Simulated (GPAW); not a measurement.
# AlNH3S: property calculation

AlNH3S, multiplicity 2, SMILES [NH2][Al][SH], computed with PBE/dzp, UKS, scalar-relativistic datasets (GPAW 26.7.0).

The geometry comes from this level: PBE0-D4/def2-TZVP.

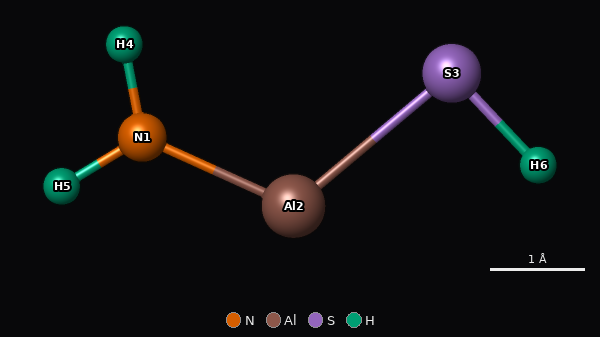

**Figure 1.** The input geometry (ball-and-stick view, seen at a tilt; atoms are numbered from 1 in the order of the input). Sticks mark near contacts.

Key numbers:

```tsv
quantity	value
outcome	converged
energy relative to the program's reference atoms	−25.1484 eV
basis functions	54
largest force	1.052 eV/Å
dipole moment	1.30 D
hardware	1 thread of AMD EPYC (Zen 3), 189 GiB of memory available, shared host
wall time	72 s
peak memory	0.92 GiB
```

The input (calc.py):
```python
import numpy as np
from ase.io.zmatrix import parse_zmatrix
from ase.units import Debye
from gpaw import GPAW

atoms = parse_zmatrix("""
N
Al 1 1.770351
S 2 2.208091 1 115.80184
H 1 1.00867 2 125.06116 3 0.00204
H 1 1.006767 4 110.42426 2 179.98796
H 3 1.342675 2 93.3814 1 -179.98624
""")
atoms.center(vacuum=4.5)
atoms.set_initial_magnetic_moments([0.333333, 0.333333, 0.333333, 0.0, 0.0, 0.0])

calculator = GPAW(mode='lcao',
                  basis='dzp',
                  h=0.18,
                  xc='PBE',
                  occupations={'name': 'fermi-dirac', 'width': 0.0, 'fixmagmom': True},
                  maxiter=150,
                  symmetry='off',
                  txt='-')
atoms.calc = calculator

energy = atoms.get_potential_energy()
print(f'Energy                  {energy:.5f} eV')
forces = atoms.get_forces()
print('Forces (eV/Ang)')
for symbol, f in zip(atoms.symbols, forces):
    print(f'{symbol:2} {f[0]:9.4f} {f[1]:9.4f} {f[2]:9.4f}')
dipole = atoms.get_dipole_moment() / Debye
print(f'Dipole                  {np.linalg.norm(dipole):.3f} D')
print('Moments:', atoms.get_magnetic_moments().round(3))
```

Run as:
```bash
python calc.py
```

The program's output:
```
__  _  _
 | _ |_)|_||  |
 |__||  | ||/\| - 26.7.0

units:  Angstrom and eV
cores:  1
OpenMP: False

Versions:
  Python: 3.12.14
  ASE:    3.29.0
  Numpy:  2.5.5
  Scipy:  1.18.1
  Libxc:  7.0.0

Input parameters:
  mode=LCAO(),
  basis={'default': 'dzp'},
  h=0.18,
  maxiter=150,
  occupations=Occupations(name='fermi-dirac', width=0.0, fixmagmom=True),
  symmetry=Symmetry(point_group=False, time_reversal=False),
  xc=XC(name='PBE')
        .--------------------------------.
       /|                                |
      / |                                |
     /  |                                |
    /   |                                |
   /    |                                |
  /     |                                |
 *      |                                |
 |      |               S  H             |
 |      |       HN   Al                  |
 |      |      H                         |
 |      .--------------------------------.
 |     /                                /
 |    /                                /
 |   /                                /
 |  /                                /
 | /                                /
 |/                                /
 *--------------------------------*

Atoms  # Å, Bohr magnetons
|   | symbol |        x |        y |        z |    initial magnetic moments |
|---|--------|----------|----------|----------|-----------------------------|
| 0 |      N | 5.079431 | 5.329558 | 4.500322 | ( 0.0000,  0.0000,  0.3333) |
| 1 |     Al | 6.849782 | 5.329558 | 4.500322 | ( 0.0000,  0.0000,  0.3333) |
| 2 |      S | 7.810876 | 7.317513 | 4.500322 | ( 0.0000,  0.0000,  0.3333) |
| 3 |      H | 4.500000 | 6.155194 | 4.500292 | ( 0.0000,  0.0000,  0.0000) |
| 4 |      H | 4.508981 | 4.500000 | 4.500550 | ( 0.0000,  0.0000,  0.0000) |
| 5 |      H | 9.052058 | 6.805416 | 4.500000 | ( 0.0000,  0.0000,  0.0000) |

Unit cell  # Å
| periodic |         x |         y |        z |   lengths |    angles |
|----------|-----------|-----------|----------|-----------|-----------|
|       no | 13.552058 |  0.000000 | 0.000000 | 13.552058 | 90.000000 |
|       no |  0.000000 | 11.817513 | 0.000000 | 11.817513 | 90.000000 |
|       no |  0.000000 |  0.000000 | 9.000550 |  9.000550 | 90.000000 |

Number of symmetries: 1
Symmetry operations  # r_c * U_cc + t_c -> r_c
|   | kind |            matrix            |
|---|------|------------------------------|
| 0 |  E   |  1, 0, 0,  0, 1, 0,  0, 0, 1 |

BZ-sampling:
  Number of BZ points: 1
  Number of IBZ points: 1

  Monkhorst-Pack size: [1, 1, 1]
  Monkhorst-Pack shift: [0, 0, 0]

K-points  # in reciprocal-cell coordinates
|   |                                coordinates |     weight |
|---|--------------------------------------------|------------|
| 0 | (  0.00000000,   0.00000000,   0.00000000) | 1.00000000 |

basis functions: 54
Spin-components: 2 (collinear spins)
Bands:           15
Projectors:      24
Spin-degeneracy: 1
Datatype:        <class 'float'>

  Storage: CPU
  Wave functions: 12_960 bytes (12_960 per core)

Parallelization:
  kpt:    1
  domain: 1
  band:   1

Density:
  Valence electrons: 17.0
  Components: 2
  Grid points: [76 64 52]
  Charge: 0.0  # |e|

Potential:
  Grid points: [76 64 52]

species:
  N:
    name:    Nitrogen
    Z:       7.0
    valence: 5
    core:    2
    charge:  0.0  # [|e|]
    file:    N.PBE.gz
    compensation charges:
      type: gauss
      rc: 0.18  # [Å]
      lmax: 2
    cutoffs:
      filter: 1.11  # [Å]
      core: 0.96  # [Å]
    projectors
    | kind |    occ | energy [eV] | rcut [Å] |
    |------|--------|-------------|----------|
    |   2s |  2.000 |     -18.583 |    0.603 |
    |   2p |  3.000 |      -7.089 |    0.529 |
    |    s |        |       8.629 |    0.603 |
    |    p |        |      20.123 |    0.529 |
    |    d |        |       0.000 |    0.577 |

    LCAO basis set for N:
      Name: dzp
      File: N.dzp.basis.gz
      Number of radial functions: 5
      Number of spherical harmonics: 13
        l=0, rc=4.8594 Bohr: 2s-sz confined orbital
        l=1, rc=6.0625 Bohr: 2p-sz confined orbital
        l=0, rc=2.6094 Bohr: 2s-dz split-valence wave
        l=1, rc=3.2656 Bohr: 2p-dz split-valence wave
        l=2, rc=6.0625 Bohr: d-type Gaussian polarization
      Number of RI-basis functions 0

  Al:
    name:    Aluminium
    Z:       13.0
    valence: 3
    core:    10
    charge:  0.0  # [|e|]
    file:    Al.PBE.gz
    compensation charges:
      type: gauss
      rc: 0.34  # [Å]
      lmax: 2
    cutoffs:
      filter: 1.91  # [Å]
      core: 2.36  # [Å]
    projectors
    | kind |    occ | energy [eV] | rcut [Å] |
    |------|--------|-------------|----------|
    |   3s |  2.000 |      -7.753 |    1.085 |
    |   3p |  1.000 |      -2.712 |    1.085 |
    |    s |        |      19.459 |    1.085 |
    |    p |        |      24.499 |    1.085 |
    |    d |        |       0.000 |    1.085 |

    LCAO basis set for Al:
      Name: dzp
      File: Al.dzp.basis.gz
      Number of radial functions: 5
      Number of spherical harmonics: 13
        l=0, rc=7.8750 Bohr: 3s-sz confined orbital
        l=1, rc=10.4219 Bohr: 3p-sz confined orbital
        l=0, rc=4.6094 Bohr: 3s-dz split-valence wave
        l=1, rc=6.2812 Bohr: 3p-dz split-valence wave
        l=2, rc=10.4219 Bohr: d-type Gaussian polarization
      Number of RI-basis functions 0

  S:
    name:    Sulfur
    Z:       16.0
    valence: 6
    core:    10
    charge:  0.0  # [|e|]
    file:    S.PBE.gz
    compensation charges:
      type: gauss
      rc: 0.24  # [Å]
      lmax: 2
    cutoffs:
      filter: 1.77  # [Å]
      core: 1.66  # [Å]
    projectors
    | kind |    occ | energy [eV] | rcut [Å] |
    |------|--------|-------------|----------|
    |   3s |  2.000 |     -17.254 |    0.974 |
    |   3p |  4.000 |      -7.008 |    0.979 |
    |    s |        |       9.957 |    0.974 |
    |    p |        |      20.203 |    0.979 |
    |    d |        |       0.000 |    0.900 |

    LCAO basis set for S:
      Name: dzp
      File: S.dzp.basis.gz
      Number of radial functions: 5
      Number of spherical harmonics: 13
        l=0, rc=5.5156 Bohr: 3s-sz confined orbital
        l=1, rc=6.9375 Bohr: 3p-sz confined orbital
        l=0, rc=3.0469 Bohr: 3s-dz split-valence wave
        l=1, rc=3.9375 Bohr: 3p-dz split-valence wave
        l=2, rc=6.9375 Bohr: d-type Gaussian polarization
      Number of RI-basis functions 0

  H:
    name:    Hydrogen
    Z:       1.0
    valence: 1
    core:    0
    charge:  0.0  # [|e|]
    file:    H.PBE.gz
    compensation charges:
      type: gauss
      rc: 0.15  # [Å]
      lmax: 2
    cutoffs:
      filter: 0.85  # [Å]
      core: 0.53  # [Å]
    projectors
    | kind |    occ | energy [eV] | rcut [Å] |
    |------|--------|-------------|----------|
    |   1s |  1.000 |      -6.494 |    0.476 |
    |    s |        |      20.717 |    0.476 |
    |    p |        |       0.000 |    0.476 |

    LCAO basis set for H:
      Name: dzp
      File: H.dzp.basis.gz
      Number of radial functions: 3
      Number of spherical harmonics: 5
        l=0, rc=6.4219 Bohr: 1s-sz confined orbital
        l=0, rc=3.6094 Bohr: 1s-dz split-valence wave
        l=1, rc=6.4219 Bohr: p-type Gaussian polarization
      Number of RI-basis functions 0

Reference energy: -18980.235153  # eV

eigensolver:
  <gpaw.new.lcao.eigensolver.LCAOEigensolver object at 0x7f41cd15ad20>
density mixing:
  MSR1-Mixer
  Pratt-step length: 0.05
  Maximum mixing coefficient: 0.75
  Old densities: 10
  SVD Regularization: 0.005
  Good broyden scale: 1.0
  Trust region scale: 1.0
  Backstep threshold: 4.0
  History deletion threshold: 6.0
  Fourier metric: weight=20.0, sigma=0.015

occupation numbers:
  Fixed magnetic moment: 1.000
  # Zero width

FastPoissonSolver using
    Stencil: 6*3+1=19 point O(h^6) finite-difference Laplacian
    FFT axes: []
    FST axes: [np.int64(2), np.int64(1), np.int64(0)]

xc functional:
  name: PBE with 2 nearest neighbor stencil
interpolation: tri-quintic # 5. degree polynomial

        .--------------------------------.
       /|                                |
      / |                                |
     /  |                                |
    /   |                                |
   /    |                                |
  /     |                                |
 *      |                                |
 |      |               S  H             |
 |      |       HN   Al                  |
 |      |      H                         |
 |      .--------------------------------.
 |     /                                /
 |    /                                /
 |   /                                /
 |  /                                /
 | /                                /
 |/                                /
 *--------------------------------*

Atoms  # Å, Bohr magnetons
|   | symbol |        x |        y |        z |    initial magnetic moments |
|---|--------|----------|----------|----------|-----------------------------|
| 0 |      N | 5.079431 | 5.329558 | 4.500322 | ( 0.0000,  0.0000,  0.3333) |
| 1 |     Al | 6.849782 | 5.329558 | 4.500322 | ( 0.0000,  0.0000,  0.3333) |
| 2 |      S | 7.810876 | 7.317513 | 4.500322 | ( 0.0000,  0.0000,  0.3333) |
| 3 |      H | 4.500000 | 6.155194 | 4.500292 | ( 0.0000,  0.0000,  0.0000) |
| 4 |      H | 4.508981 | 4.500000 | 4.500550 | ( 0.0000,  0.0000,  0.0000) |
| 5 |      H | 9.052058 | 6.805416 | 4.500000 | ( 0.0000,  0.0000,  0.0000) |

Unit cell  # Å
| periodic |         x |         y |        z |   lengths |    angles |
|----------|-----------|-----------|----------|-----------|-----------|
|       no | 13.552058 |  0.000000 | 0.000000 | 13.552058 | 90.000000 |
|       no |  0.000000 | 11.817513 | 0.000000 | 11.817513 | 90.000000 |
|       no |  0.000000 |  0.000000 | 9.000550 |  9.000550 | 90.000000 |

Number of symmetries: 1
Symmetry operations  # r_c * U_cc + t_c -> r_c
|   | kind |            matrix            |
|---|------|------------------------------|
| 0 |  E   |  1, 0, 0,  0, 1, 0,  0, 0, 1 |

BZ-sampling:
  Number of BZ points: 1
  Number of IBZ points: 1

  Monkhorst-Pack size: [1, 1, 1]
  Monkhorst-Pack shift: [0, 0, 0]

K-points  # in reciprocal-cell coordinates
|   |                                coordinates |     weight |
|---|--------------------------------------------|------------|
| 0 | (  0.00000000,   0.00000000,   0.00000000) | 1.00000000 |

basis functions: 54
Spin-components: 2 (collinear spins)
Bands:           15
Projectors:      24
Spin-degeneracy: 1
Datatype:        <class 'float'>

  Storage: CPU
  Wave functions: 12_960 bytes (12_960 per core)

Parallelization:
  kpt:    1
  domain: 1
  band:   1

Density:
  Valence electrons: 17.0
  Components: 2
  Grid points: [76 64 52]
  Charge: 0.0  # |e|

Potential:
  Grid points: [76 64 52]

species:
  N:
    name:    Nitrogen
    Z:       7.0
    valence: 5
    core:    2
    charge:  0.0  # [|e|]
    file:    N.PBE.gz
    compensation charges:
      type: gauss
      rc: 0.18  # [Å]
      lmax: 2
    cutoffs:
      filter: 1.11  # [Å]
      core: 0.96  # [Å]
    projectors
    | kind |    occ | energy [eV] | rcut [Å] |
    |------|--------|-------------|----------|
    |   2s |  2.000 |     -18.583 |    0.603 |
    |   2p |  3.000 |      -7.089 |    0.529 |
    |    s |        |       8.629 |    0.603 |
    |    p |        |      20.123 |    0.529 |
    |    d |        |       0.000 |    0.577 |

    LCAO basis set for N:
      Name: dzp
      File: N.dzp.basis.gz
      Number of radial functions: 5
      Number of spherical harmonics: 13
        l=0, rc=4.8594 Bohr: 2s-sz confined orbital
        l=1, rc=6.0625 Bohr: 2p-sz confined orbital
        l=0, rc=2.6094 Bohr: 2s-dz split-valence wave
        l=1, rc=3.2656 Bohr: 2p-dz split-valence wave
        l=2, rc=6.0625 Bohr: d-type Gaussian polarization
      Number of RI-basis functions 0

  Al:
    name:    Aluminium
    Z:       13.0
    valence: 3
    core:    10
    charge:  0.0  # [|e|]
    file:    Al.PBE.gz
    compensation charges:
      type: gauss
      rc: 0.34  # [Å]
      lmax: 2
    cutoffs:
      filter: 1.91  # [Å]
      core: 2.36  # [Å]
    projectors
    | kind |    occ | energy [eV] | rcut [Å] |
    |------|--------|-------------|----------|
    |   3s |  2.000 |      -7.753 |    1.085 |
    |   3p |  1.000 |      -2.712 |    1.085 |
    |    s |        |      19.459 |    1.085 |
    |    p |        |      24.499 |    1.085 |
    |    d |        |       0.000 |    1.085 |

    LCAO basis set for Al:
      Name: dzp
      File: Al.dzp.basis.gz
      Number of radial functions: 5
      Number of spherical harmonics: 13
        l=0, rc=7.8750 Bohr: 3s-sz confined orbital
        l=1, rc=10.4219 Bohr: 3p-sz confined orbital
        l=0, rc=4.6094 Bohr: 3s-dz split-valence wave
        l=1, rc=6.2812 Bohr: 3p-dz split-valence wave
        l=2, rc=10.4219 Bohr: d-type Gaussian polarization
      Number of RI-basis functions 0

  S:
    name:    Sulfur
    Z:       16.0
    valence: 6
    core:    10
    charge:  0.0  # [|e|]
    file:    S.PBE.gz
    compensation charges:
      type: gauss
      rc: 0.24  # [Å]
      lmax: 2
    cutoffs:
      filter: 1.77  # [Å]
      core: 1.66  # [Å]
    projectors
    | kind |    occ | energy [eV] | rcut [Å] |
    |------|--------|-------------|----------|
    |   3s |  2.000 |     -17.254 |    0.974 |
    |   3p |  4.000 |      -7.008 |    0.979 |
    |    s |        |       9.957 |    0.974 |
    |    p |        |      20.203 |    0.979 |
    |    d |        |       0.000 |    0.900 |

    LCAO basis set for S:
      Name: dzp
      File: S.dzp.basis.gz
      Number of radial functions: 5
      Number of spherical harmonics: 13
        l=0, rc=5.5156 Bohr: 3s-sz confined orbital
        l=1, rc=6.9375 Bohr: 3p-sz confined orbital
        l=0, rc=3.0469 Bohr: 3s-dz split-valence wave
        l=1, rc=3.9375 Bohr: 3p-dz split-valence wave
        l=2, rc=6.9375 Bohr: d-type Gaussian polarization
      Number of RI-basis functions 0

  H:
    name:    Hydrogen
    Z:       1.0
    valence: 1
    core:    0
    charge:  0.0  # [|e|]
    file:    H.PBE.gz
    compensation charges:
      type: gauss
      rc: 0.15  # [Å]
      lmax: 2
    cutoffs:
      filter: 0.85  # [Å]
      core: 0.53  # [Å]
    projectors
    | kind |    occ | energy [eV] | rcut [Å] |
    |------|--------|-------------|----------|
    |   1s |  1.000 |      -6.494 |    0.476 |
    |    s |        |      20.717 |    0.476 |
    |    p |        |       0.000 |    0.476 |

    LCAO basis set for H:
      Name: dzp
      File: H.dzp.basis.gz
      Number of radial functions: 3
      Number of spherical harmonics: 5
        l=0, rc=6.4219 Bohr: 1s-sz confined orbital
        l=0, rc=3.6094 Bohr: 1s-dz split-valence wave
        l=1, rc=6.4219 Bohr: p-type Gaussian polarization
      Number of RI-basis functions 0

Reference energy: -18980.235153  # eV

eigensolver:
  <gpaw.new.lcao.eigensolver.LCAOEigensolver object at 0x7f41cd062d20>
density mixing:
  MSR1-Mixer
  Pratt-step length: 0.05
  Maximum mixing coefficient: 0.75
  Old densities: 10
  SVD Regularization: 0.005
  Good broyden scale: 1.0
  Trust region scale: 1.0
  Backstep threshold: 4.0
  History deletion threshold: 6.0
  Fourier metric: weight=20.0, sigma=0.015

occupation numbers:
  Fixed magnetic moment: 1.000
  # Zero width

FastPoissonSolver using
    Stencil: 6*3+1=19 point O(h^6) finite-difference Laplacian
    FFT axes: []
    FST axes: [np.int64(2), np.int64(1), np.int64(0)]

xc functional:
  name: PBE with 2 nearest neighbor stencil
interpolation: tri-quintic # 5. degree polynomial

Initialization done in: 22.580 s

convergence criteria:
- Maximum [total energy] change in last 3 cyles: 0.0005 eV / valence electron
- Maximum integral of absolute [dens]ity change: 0.0001 electrons / valence electron
- Maximum integral of absolute [eigenst]ate change: 4e-08 eV^2 / valence electron
maximum number of iterations: 150

SCF iterations
|iter     |     time |      energy | eigst |  dens |  magmom |
|---------|----------|-------------|-------|-------|---------|
|iter:   1| 00:00:23 |  -27.146615 |      c|       |  +0.9992|
|iter:   2| 00:00:28 |  -26.583914 |      c| -0.58 |  +0.9992|
|iter:   3| 00:00:32 |  -25.110666 |      c| -0.61 |  +0.9997|
|iter:   4| 00:00:37 |  -25.135564 |      c| -1.08 |  +0.9998|
|iter:   5| 00:00:41 |  -25.148455 |      c| -1.36 |  +1.0000|
|iter:   6| 00:00:44 |  -25.148213 |      c| -2.09 |  +1.0000|
|iter:   7| 00:00:48 |  -25.148374c|      c| -2.47 |  +1.0000|
|iter:   8| 00:00:53 |  -25.148423c|      c| -2.81 |  +1.0000|
|iter:   9| 00:00:58 |  -25.148430c|      c| -3.34 |  +1.0000|
|iter:  10| 00:01:03 |  -25.148431c|      c| -3.93 |  +1.0000|
|iter:  11| 00:01:08 |  -25.148431c|      c| -4.40c|  +1.0000|

Converged in 11 steps
SCF loop duration: 45.596 s (4.145 s/step)
Energy contributions relative to reference atoms: (reference = -18980.235153)

Energy contributions:
  Kinetic:          29.994705
  Coulomb:         -29.419774
  Zero:              0.236454
  External:          0.000000
  Xc:              -25.959816
  Entropy:           0.000000
  Spinorbit:         0.000000
  ----------------------------
  Free energy:     -25.148431
  Extrapolated:    -25.148431

dipole moment: (-0.156099, -0.221998, 0.000013)  # |e|*Ang

Total magnetic moment: (0.000000, 0.000000, 0.999996)

Local magnetic moments
|        x |        y |         z |
|----------|----------|-----------|
| 0.000000 | 0.000000 |  0.016391 |  # N    0
| 0.000000 | 0.000000 |  0.221275 |  # Al   1
| 0.000000 | 0.000000 |  0.071881 |  # S    2
| 0.000000 | 0.000000 |  0.006142 |  # H    3
| 0.000000 | 0.000000 | -0.000308 |  # H    4
| 0.000000 | 0.000000 |  0.001523 |  # H    5

Fermi levels: -4.563, -2.959
Eigenvalues  # (at kpt = [0.000, 0.000, 0.000])
| band index |      eig [eV] | occ [0-1] |      eig [eV] | occ [0-1] |
|------------|---------------|-----------|---------------|-----------|
|          0 |       -20.509 |     1.000 |       -20.470 |     1.000 |
|          1 |       -17.608 |     1.000 |       -17.504 |     1.000 |
|          2 |       -11.767 |     1.000 |       -11.724 |     1.000 |
|          3 |       -10.706 |     1.000 |       -10.528 |     1.000 |
|          4 |        -9.508 |     1.000 |        -9.420 |     1.000 |
|          5 |        -7.834 |     1.000 |        -7.564 |     1.000 |
|          6 |        -6.392 |     1.000 |        -6.323 |     1.000 |
|          7 |        -5.726 |     1.000 |        -5.706 |     1.000 |
|          8 |        -4.563 |     1.000 |        -2.959 |     0.000 |
|          9 |        -1.172 |     0.000 |        -0.417 |     0.000 |
|         10 |         0.359 |     0.000 |         0.424 |     0.000 |
|         11 |         0.549 |     0.000 |         1.006 |     0.000 |
|         12 |         1.134 |     0.000 |         1.609 |     0.000 |
|         13 |         2.936 |     0.000 |         3.118 |     0.000 |
|         14 |         3.142 |     0.000 |         3.438 |     0.000 |

Gap: 1.143 eV
Transition (v -> c):
  (s=1, k=0, n=7, [0.00, 0.00, 0.00]) -> (s=0, k=0, n=8, [0.00, 0.00, 0.00])
No difference between direct/indirect transitions
vacuum-level: 0.000  # V
Energy                  -25.14843 eV

Forces  # eV/Ang
|        x |        y |        z |
|----------|----------|----------|
|  0.53201 |  0.05414 | -0.00036 |  # N    0
|  0.49121 | -0.38795 | -0.00001 |  # Al   1
| -0.48552 |  0.67103 |  0.00031 |  # S    2
| -0.60071 |  0.84778 | -0.00005 |  # H    3
| -0.58428 | -0.87427 |  0.00034 |  # H    4
|  0.63397 | -0.29461 | -0.00011 |  # H    5

Force computation time: 1.509  # s
Forces (eV/Ang)
N     0.5320    0.0541   -0.0004
Al    0.4912   -0.3879   -0.0000
S    -0.4855    0.6710    0.0003
H    -0.6007    0.8478   -0.0001
H    -0.5843   -0.8743    0.0003
H     0.6340   -0.2946   -0.0001
Dipole                  1.304 D
Moments: [ 0.016  0.221  0.072  0.006 -0.     0.002]
```
